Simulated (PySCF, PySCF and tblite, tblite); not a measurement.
**Al(IMe)H3 (C₅H₁₁AlN₂): a path driven as rotation about a bond, and NMR exchange**

Aim: the barrier and rate of rotation about a bond in Al(IMe)H3 (C₅H₁₁AlN₂) (`[H][Al]([H])([H])<-[c-]1n(C)cc[n+]1C`), and what it does to NMR lines.

Computed with tblite 0.8.0 (tight binding) and PySCF 2.14.0 (DFT, with response routines of our own); each step states its level. Atoms count from 0 throughout.

## Step 1: The molecule as given

19 atoms, charge 0, multiplicity 1; geometry from: force field or distance geometry start.

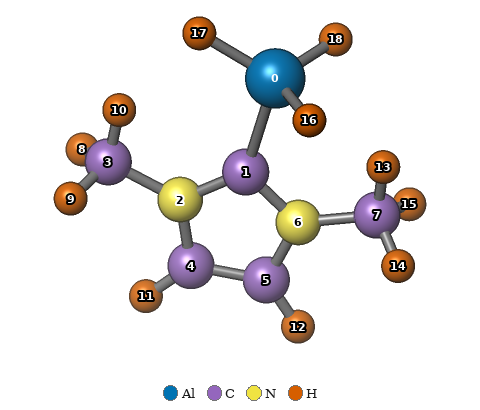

The starting geometry (aluminium blue, carbon purple, nitrogen yellow, hydrogen orange), atoms numbered.

## Step 2: GFN2-xTB relaxation, start minimum

The job: settings as JSON, then the geometry in Å.

```
{"job": {"xc": "GFN2-xTB", "basis": "xTB", "kind": "relax"}, "charge": 0, "multiplicity": 1}
Al     0.157800    -0.097800    -2.316900
C     -0.023100     0.065600    -0.237500
N     -0.192900     1.091900     0.608500
C     -0.376600     2.460500     0.163100
C     -0.190900     0.668400     1.909800
C      0.002900    -0.673600     1.866200
N      0.112000    -1.016000     0.550100
C      0.327200    -2.338600     0.048300
H     -1.321400     2.846100     0.531600
H      0.429900     3.078200     0.552800
H     -0.365000     2.452900    -0.920100
H     -0.321500     1.332700     2.733100
H      0.076300    -1.383900     2.675200
H      0.488300    -2.260100    -1.032800
H      1.188100    -2.789700     0.520100
H     -0.557600    -2.966100     0.242800
H      1.621700    -0.676000    -2.410400
H     -0.072600     1.360300    -2.871800
H     -0.992300    -1.145500    -2.619500
```

The run is started by

```console
$ OMP_NUM_THREADS=1 python ens_run.py task.json out
```

One launch serves the whole session.

What it wrote:

```text
step      E/eV     max force
  0    -632.86409    0.669
  1    -632.87874    0.213
  2    -632.88036    0.091
  3    -632.88128    0.063
  4    -632.88161    0.054
  5    -632.88174    0.031
  6    -632.88183    0.021
  7    -632.88190    0.017
  8    -632.88193    0.013
  9    -632.88195    0.010
 10    -632.88197    0.009
 11    -632.88198    0.008
 12    -632.88199    0.007
 13    -632.88199    0.007
 14    -632.88200    0.005
 15    -632.88201    0.006
 16    -632.88202    0.009
 17    -632.88203    0.009
 18    -632.88204    0.012
 19    -632.88206    0.010
 20    -632.88207    0.010
 21    -632.88209    0.013
 22    -632.88210    0.012
 23    -632.88212    0.014
 24    -632.88213    0.011
 25    -632.88215    0.012
 26    -632.88216    0.012
 27    -632.88218    0.013
 28    -632.88220    0.015
 29    -632.88222    0.012
 30    -632.88224    0.012
 31    -632.88226    0.012
 32    -632.88228    0.012
 33    -632.88230    0.012
 34    -632.88232    0.017
 35    -632.88235    0.014
 36    -632.88238    0.017
 37    -632.88240    0.017
 38    -632.88242    0.013
 39    -632.88244    0.012
 40    -632.88245    0.007
 41    -632.88245    0.009
 42    -632.88246    0.010
 43    -632.88247    0.012
 44    -632.88248    0.012
 45    -632.88249    0.009
 46    -632.88250    0.009
 47    -632.88251    0.008
 48    -632.88252    0.010
 49    -632.88253    0.008
 50    -632.88254    0.005
 51    -632.88254    0.004
 52    -632.88254    0.005
 53    -632.88255    0.005
 54    -632.88255    0.005
 55    -632.88256    0.007
 56    -632.88257    0.009
 57    -632.88259    0.010
 58    -632.88260    0.008
 59    -632.88261    0.004
 60    -632.88261    0.005
 61    -632.88261    0.005
 62    -632.88261    0.004
 63    -632.88262    0.003
```

Gain 0.019 eV; displacement 0.04 Å root mean square.

## Step 3: Relaxed scan, rotation

The job: settings as JSON, then the geometry in Å.

```
{"job": {"xc": "GFN2-xTB", "basis": "xTB", "coordinate": [["t", [16, 0, 1, 2], 0.16666666666666666], ["t", [16, 0, 1, 6], 0.16666666666666666], ["t", [18, 0, 1, 2], 0.16666666666666666], ["t", [18, 0, 1, 6], 0.16666666666666666], ["t", [17, 0, 1, 2], 0.16666666666666666], ["t", [17, 0, 1, 6], 0.16666666666666666]], "kind": "drive"}, "charge": 0, "multiplicity": 1}
Al     0.148492    -0.093527    -2.315518
C     -0.000512     0.063252    -0.225173
N     -0.194710     1.097070     0.606214
C     -0.374073     2.453143     0.170781
C     -0.198306     0.670568     1.903136
C      0.000114    -0.672533     1.870946
N      0.118002    -1.017740     0.556723
C      0.330843    -2.342189     0.048873
H     -1.352713     2.825954     0.477654
H      0.398944     3.095562     0.595379
H     -0.302982     2.461426    -0.917176
H     -0.336950     1.334781     2.731723
H      0.065150    -1.385181     2.667848
H      0.442637    -2.264650    -1.032447
H      1.232575    -2.775440     0.484124
H     -0.522006    -2.981539     0.283349
H      1.598003    -0.723493    -2.441563
H     -0.030941     1.374084    -2.868120
H     -1.031401    -1.110286    -2.604223
```

What it wrote:

```text
point  coordinate     E/eV
  0    -15.300     -632.86746
  1     -0.100     -632.85658
  2     15.100     -632.87023
  3     29.900     -632.88002
  4     44.700     -632.86384
  5     60.000     -632.85309
  6     75.200     -632.86912
  7     89.900     -632.88109
  8    104.700     -632.86621
  9    120.000     -632.85530
 10    135.100     -632.86994
 11    149.900     -632.88044
```

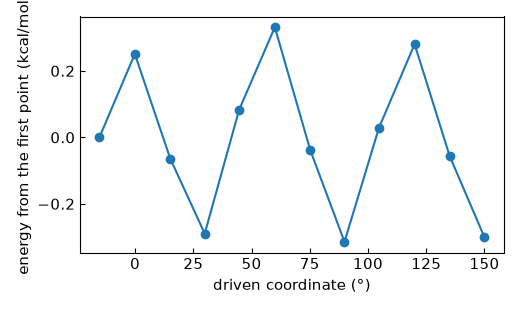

Energy along the scan.

## Step 4: Nudged elastic band, leg 1

The job, as its differences from that of step 3:

```diff
@@ -1,2 +1,2 @@
-{"job": {"xc": "GFN2-xTB", "basis": "xTB", "coordinate": [["t", [16, 0, 1, 2], 0.16666666666666666], ["t", [16, 0, 1, 6], 0.16666666666666666], ["t", [18, 0, 1, 2], 0.16666666666666666], ["t", [18, 0, 1, 6], 0.16666666666666666], ["t", [17, 0, 1, 2], 0.16666666666666666], ["t", [17, 0, 1, 6], 0.16666666666666666]], "kind": "drive"}, "charge": 0, "multiplicity": 1}
+{"job": {"xc": "GFN2-xTB", "basis": "xTB", "kind": "neb"}, "charge": 0, "multiplicity": 1}
 Al     0.148492    -0.093527    -2.315518
```

What it wrote:

```text
image   E - E0 / eV
  0       0.0000
  1       0.0116
  2       0.0283
  3       0.0256
  4       0.0189
  5       0.0060
  6      -0.0000
```

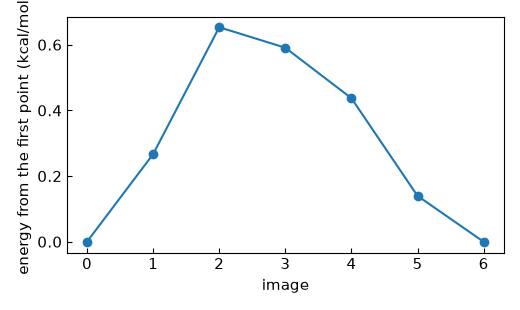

Energy along the band.

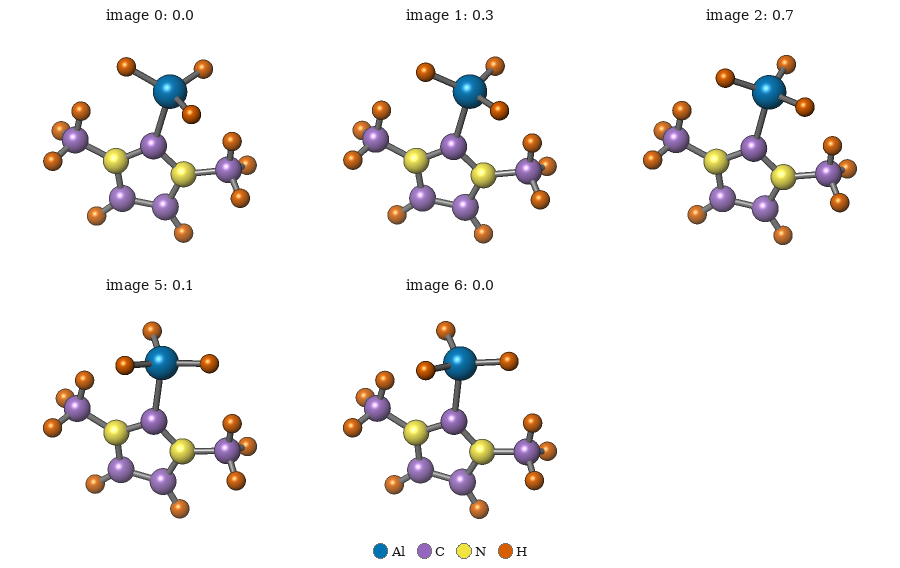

Images along the band, with energies in kcal/mol.

## Step 5: Saddle search, leg 1

The job: settings as JSON, then the geometry in Å.

```
{"job": {"xc": "GFN2-xTB", "basis": "xTB", "kind": "saddle"}, "charge": 0, "multiplicity": 1}
Al     0.143503    -0.064664    -2.327022
C      0.066709     0.052152    -0.221729
N     -0.207195     1.080524     0.595441
C     -0.445172     2.425174     0.151906
C     -0.241708     0.661065     1.893985
C      0.020420    -0.670753     1.880401
N      0.195449    -1.019786     0.573037
C      0.431506    -2.348481     0.086529
H     -1.434001     2.757891     0.471349
H      0.305557     3.103576     0.562239
H     -0.386816     2.431683    -0.936226
H     -0.463880     1.317901     2.710366
H      0.107184    -1.371769     2.685449
H      0.563102    -2.283177    -0.993712
H      1.328020    -2.769173     0.544059
H     -0.419996    -2.992811     0.311096
H      1.287700    -1.119786    -2.637070
H      0.480632     1.402237    -2.799868
H     -1.331014    -0.591803    -2.550229
```

What it wrote:

```text
step      E/eV     max force
  0    -632.85429   0.0529
  1    -632.85992   0.0810
  2    -632.85980   0.0656
  3    -632.85908   0.1331
  4    -632.86040   0.0432
  5    -632.86037   0.0252
  6    -632.86009   0.0193
  7    -632.86014   0.0032
lowest wavenumbers (cm-1): -95.1 53.7 129.2 130.1 176.5 183.1
```

Point group Cs; 1 imaginary mode, 95i cm⁻¹, carried by H18, H17, H16, Al0. Steps downhill from it reached both ends.

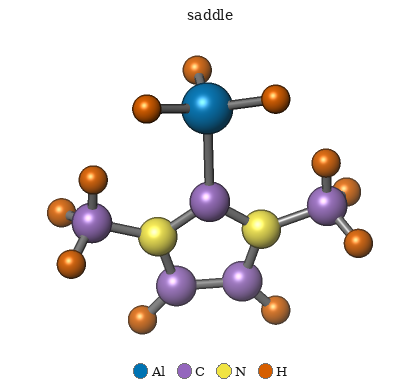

The saddle point.

## Step 6: Nudged elastic band, leg 2

The job: settings as JSON, then the geometry in Å.

```
{"job": {"xc": "GFN2-xTB", "basis": "xTB", "kind": "neb"}, "charge": 0, "multiplicity": 1}
Al     0.083459     0.113931    -2.319032
C      0.061303    -0.048492    -0.224009
N     -0.267275     0.997466     0.545382
C     -0.547253     2.304545     0.025441
C     -0.293196     0.634754     1.859936
C      0.030047    -0.683490     1.905166
N      0.241588    -1.078305     0.615471
C      0.607559    -2.401015     0.194391
H     -1.562615     2.607976     0.285063
H      0.157552     3.033588     0.428647
H     -0.444780     2.254675    -1.058404
H     -0.533946     1.318874     2.648057
H      0.120837    -1.350601     2.738065
H      0.676708    -2.392334    -0.893712
H      1.570552    -2.685428     0.621916
H     -0.147273    -3.123318     0.509016
H      0.478827    -1.317125    -2.854637
H      1.152451     1.266000    -2.521357
H     -1.417643     0.566901    -2.552713
```

What it wrote:

```text
image   E - E0 / eV
  0       0.0000
  1       0.0130
  2       0.0290
  3       0.0285
  4       0.0222
  5       0.0064
  6      -0.0001
```

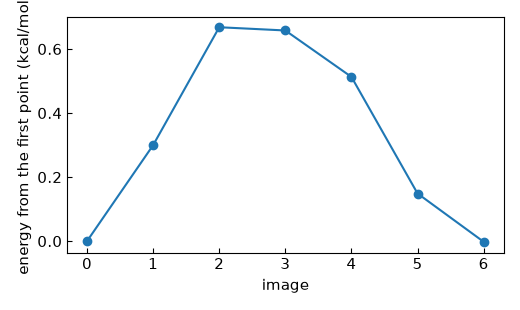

Energy along the band.

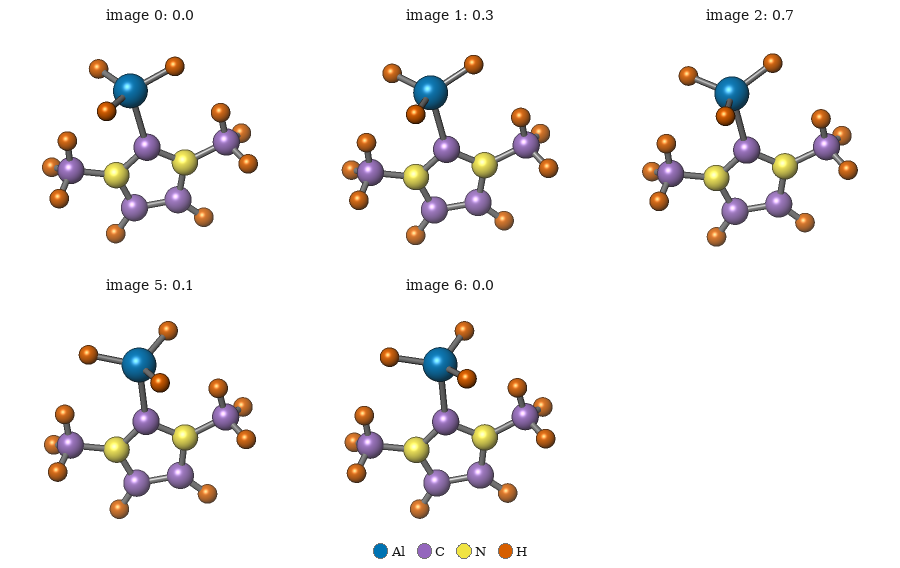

Images along the band, with energies in kcal/mol.

## Step 7: Saddle search, leg 2

The job: settings as JSON, then the geometry in Å.

```
{"job": {"xc": "GFN2-xTB", "basis": "xTB", "kind": "saddle"}, "charge": 0, "multiplicity": 1}
Al     0.083877     0.081349    -2.330741
C      0.001163    -0.043001    -0.225967
N     -0.341751     0.990242     0.555386
C     -0.642792     2.300855     0.056230
C     -0.312909     0.626792     1.870458
C      0.073543    -0.674443     1.903920
N      0.260746    -1.060252     0.608447
C      0.687412    -2.363973     0.183640
H     -1.648513     2.601496     0.354483
H      0.076175     3.026729     0.439066
H     -0.578287     2.259819    -1.031105
H     -0.574106     1.296454     2.663737
H      0.237556    -1.329598     2.735521
H      0.831194    -2.330228    -0.895743
H      1.622771    -2.634565     0.675483
H     -0.069313    -3.112128     0.426956
H     -0.029217    -1.414350    -2.822530
H      1.488211     0.793978    -2.462074
H     -1.165760     0.984823    -2.705167
```

What it wrote:

```text
step      E/eV     max force
  0    -632.85366   0.0459
  1    -632.85842   0.0871
  2    -632.85686   0.0252
  3    -632.85875   0.0474
  4    -632.86015   0.0290
  5    -632.85988   0.0433
  6    -632.85990   0.0266
  7    -632.85960   0.0485
  8    -632.85963   0.0598
  9    -632.86003   0.0493
 10    -632.86011   0.0141
 11    -632.86014   0.0000
lowest wavenumbers (cm-1): -96.6 53.4 128.7 129.1 176.2 182.9
```

Point group Cs; 1 imaginary mode, 97i cm⁻¹, carried by H17, H18, H16, Al0. Steps downhill from it reached both ends.

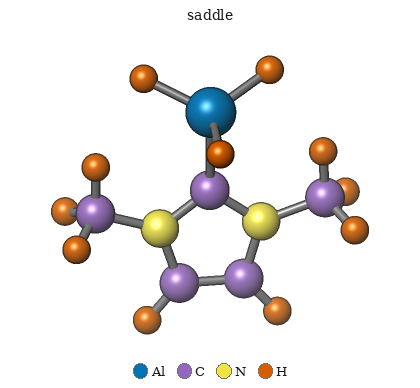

The saddle point.

## Step 8: Nudged elastic band, leg 3

The job: settings as JSON, then the geometry in Å.

```
{"job": {"xc": "GFN2-xTB", "basis": "xTB", "kind": "neb"}, "charge": 0, "multiplicity": 1}
Al     0.172153    -0.078879    -2.313681
C     -0.022034     0.057415    -0.225720
N     -0.416182     1.040899     0.595940
C     -0.855165     2.332143     0.147775
C     -0.336703     0.634455     1.896884
C      0.122608    -0.643412     1.877393
N      0.307457    -0.971144     0.566398
C      0.783929    -2.230254     0.071506
H     -1.883837     2.516059     0.462201
H     -0.214176     3.115478     0.555520
H     -0.796781     2.339680    -0.940954
H     -0.604647     1.265886     2.719337
H      0.325583    -1.321711     2.681078
H      0.839511    -2.155762    -1.014326
H      1.772816    -2.448941     0.477448
H      0.098580    -3.032494     0.349841
H     -0.767310    -1.320452    -2.608990
H      1.722367    -0.393329    -2.416946
H     -0.304081     1.315502    -2.879405
```

What it wrote:

```text
image   E - E0 / eV
  0       0.0000
  1       0.0119
  2       0.0274
  3       0.0269
  4       0.0208
  5       0.0060
  6       0.0001
```

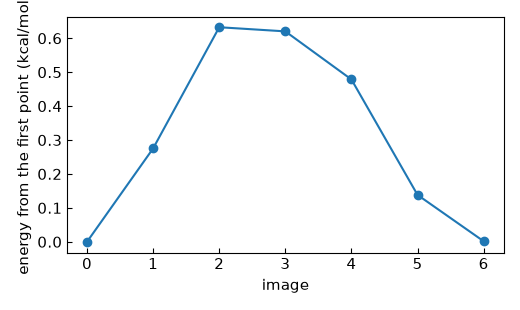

Energy along the band.

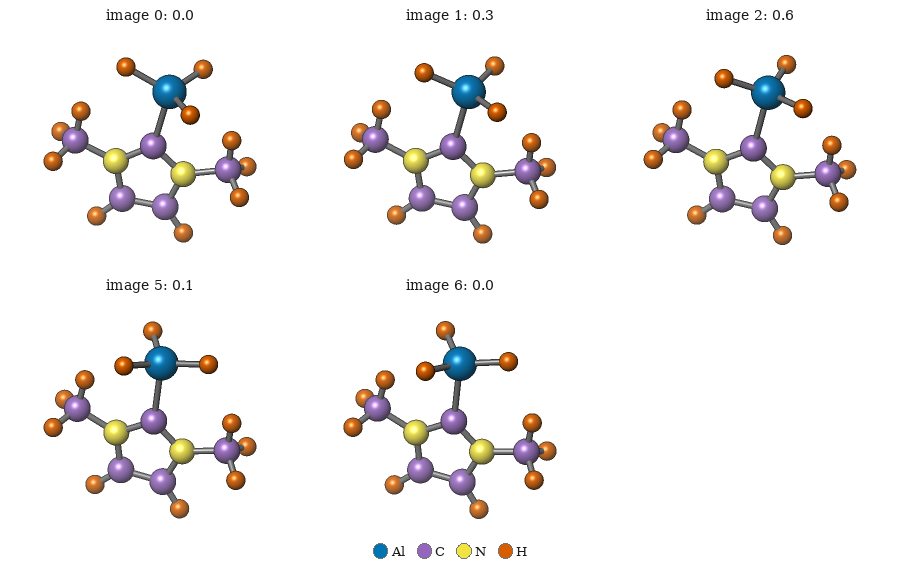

Images along the band, with energies in kcal/mol.

## Step 9: Saddle search, leg 3

The job: settings as JSON, then the geometry in Å.

```
{"job": {"xc": "GFN2-xTB", "basis": "xTB", "kind": "saddle"}, "charge": 0, "multiplicity": 1}
Al     0.169849    -0.046285    -2.326712
C      0.038468     0.053163    -0.223212
N     -0.429787     1.017335     0.583381
C     -0.923714     2.285010     0.125673
C     -0.370811     0.618270     1.887874
C      0.149390    -0.636026     1.887072
N      0.383629    -0.959613     0.583138
C      0.880228    -2.220468     0.110734
H     -1.938683     2.450023     0.490395
H     -0.283518     3.095071     0.480544
H     -0.918379     2.268985    -0.963947
H     -0.706982     1.232162     2.698038
H      0.372281    -1.296887     2.699922
H      0.977732    -2.149106    -0.972418
H      1.851926    -2.439548     0.555668
H      0.183094    -3.020460     0.363769
H     -1.145880    -0.882956    -2.584637
H      1.523887    -0.828528    -2.595602
H      0.187271     1.459858    -2.799682
```

What it wrote:

```text
step      E/eV     max force
  0    -632.85529   0.0459
  1    -632.85960   0.0896
  2    -632.85868   0.0287
  3    -632.86020   0.0399
  4    -632.86073   0.0459
  5    -632.86048   0.0389
  6    -632.86054   0.0248
  7    -632.85975   0.0492
  8    -632.86045   0.0134
  9    -632.86019   0.0166
 10    -632.86012   0.0153
 11    -632.86014   0.0000
lowest wavenumbers (cm-1): -96.7 53.3 128.6 129.1 176.2 182.9
```

Point group Cs; 1 imaginary mode, 97i cm⁻¹, carried by H16, H18, H17, Al0. Steps downhill from it reached both ends.

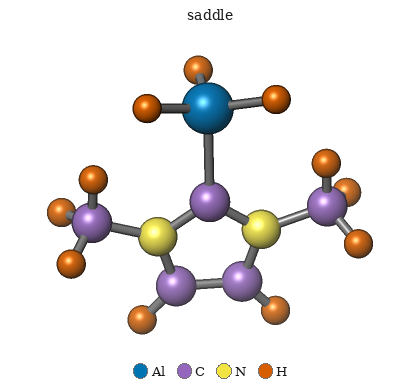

The saddle point.

## Step 10: Shieldings, start: B3LYP/pcSseg-1

The job: settings as JSON, then the geometry in Å.

```
{"job": {"kind": "nmr", "xc": "B3LYP", "basis": "pcSseg-1", "pop": false}, "charge": 0, "multiplicity": 1}
Al     0.148492    -0.093527    -2.315518
C     -0.000512     0.063252    -0.225173
N     -0.194710     1.097070     0.606214
C     -0.374073     2.453143     0.170781
C     -0.198306     0.670568     1.903136
C      0.000114    -0.672533     1.870946
N      0.118002    -1.017740     0.556723
C      0.330843    -2.342189     0.048873
H     -1.352713     2.825954     0.477654
H      0.398944     3.095562     0.595379
H     -0.302982     2.461426    -0.917176
H     -0.336950     1.334781     2.731723
H      0.065150    -1.385181     2.667848
H      0.442637    -2.264650    -1.032447
H      1.232575    -2.775440     0.484124
H     -0.522006    -2.981539     0.283349
H      1.598003    -0.723493    -2.441563
H     -0.030941     1.374084    -2.868120
H     -1.031401    -1.110286    -2.604223
```

What it wrote:

```text
coarse grid: 16000 points
cycle   1  E = -548.9524670598  dE =  1.151e+00  |g| = 3.403e-01  |ddm| = 3.850e+00
cycle   2  E = -548.9660023942  dE = -1.354e-02  |g| = 3.290e-01  |ddm| = 7.847e-01
cycle   3  E = -548.9882684566  dE = -2.227e-02  |g| = 9.347e-02  |ddm| = 2.747e-01
cycle   4  E = -548.9898849430  dE = -1.616e-03  |g| = 2.508e-02  |ddm| = 7.141e-02
cycle   5  E = -548.9900154004  dE = -1.305e-04  |g| = 7.657e-03  |ddm| = 2.409e-02
cycle   6  E = -548.9900267384  dE = -1.134e-05  |g| = 4.001e-03  |ddm| = 9.324e-03
cycle   7  E = -548.9900303907  dE = -3.652e-06  |g| = 7.606e-04  |ddm| = 3.681e-03
final grid: 149008 points
cycle   8  E = -549.0466962401  dE = -4.437e-05  |g| = 6.253e-03  |ddm| = 3.204e-02
cycle   9  E = -549.0466910243  dE =  5.216e-06  |g| = 7.931e-03  |ddm| = 1.110e-02
cycle  10  E = -549.0467055378  dE = -1.451e-05  |g| = 1.463e-03  |ddm| = 6.485e-03
cycle  11  E = -549.0467059825  dE = -4.447e-07  |g| = 3.185e-04  |ddm| = 1.201e-03
cycle  12  E = -549.0467059994  dE = -1.699e-08  |g| = 1.847e-04  |ddm| = 3.641e-04
cycle  13  E = -549.0467060065  dE = -7.033e-09  |g| = 1.592e-05  |ddm| = 1.237e-04
cycle  14  E = -549.0467060065  dE = -6.355e-11  |g| = 6.733e-06  |ddm| = 2.376e-05
converged SCF energy = -549.0467060065

GIAO shielding tensors (ppm)
atom      isotropic    diamagn.    paramagn.     s11        s22        s33       span
  0 Al     461.075     797.386    -336.311    440.861    465.936    476.427     35.566
  1 C       -8.705     255.320    -264.025   -129.631     -8.002    111.518    241.149
  2 N       55.806     336.309    -280.503    -69.791     71.818    165.392    235.183
  3 C      143.820     244.210    -100.390    123.859    126.288    181.313     57.454
  4 C       55.053     254.126    -199.073    -21.175     59.214    127.120    148.294
  5 C       55.104     253.768    -198.664    -20.304     58.879    126.737    147.040
  6 N       53.861     336.374    -282.512    -75.422     72.820    164.186    239.609
  7 C      143.290     244.375    -101.085    125.935    127.309    176.626     50.692
  8 H       28.227      28.679      -0.453     24.075     26.189     34.416     10.341
  9 H       28.231      28.677      -0.446     24.031     26.277     34.386     10.355
 10 H       26.279      29.943      -3.664     19.915     27.290     31.631     11.716
 11 H       24.909      31.687      -6.777     22.065     25.551     27.112      5.047
 12 H       24.937      31.660      -6.723     22.063     25.558     27.189      5.126
 13 H       26.420      30.220      -3.800     20.271     27.599     31.391     11.119
 14 H       28.251      28.871      -0.620     23.999     26.506     34.248     10.249
 15 H       28.214      28.897      -0.682     24.235     26.125     34.283     10.048
 16 H       27.914      30.783      -2.870     24.729     27.363     31.649      6.920
 17 H       27.951      30.534      -2.583     24.170     28.049     31.633      7.463
 18 H       27.927      30.804      -2.878     24.753     27.349     31.678      6.925
```

Wall time 48 s (1 thread of Arm Neoverse N1, shared host); peak memory 0.9 GiB.

This run: HOMO -6.60 eV, LUMO -0.31 eV; dipole 7.59 D.

(Part 1 of 2 ends here.)
